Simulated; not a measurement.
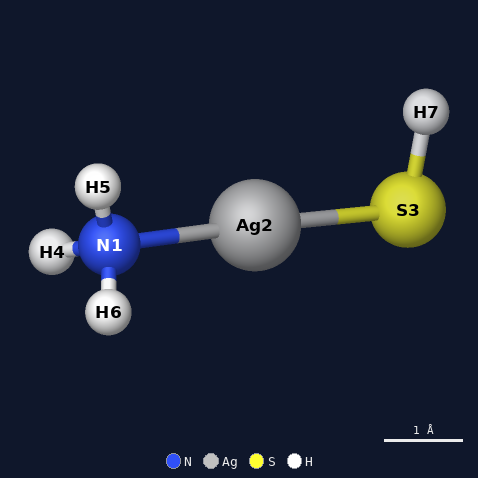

Simulated data, not a measurement (program: the program).

Atoms carry their numbers in the input. The species is neutral and a spin singlet. Geometry: moved along internal coordinates away from the minimum.

Which atoms are bonded, and how long are the bonds?

| bond | length (Å) |
| --- | --- |
| N1–Ag2 | 2.184 |
| N1–H4 | 1.013 |
| N1–H5 | 1.013 |
| N1–H6 | 1.014 |
| Ag2–S3 | 2.296 |
| S3–H7 | 1.344 |

Run time: the run behind this (7 atoms in its input) took 1.6 s of wall time on 4 threads (processor not recorded). The program was a development build.
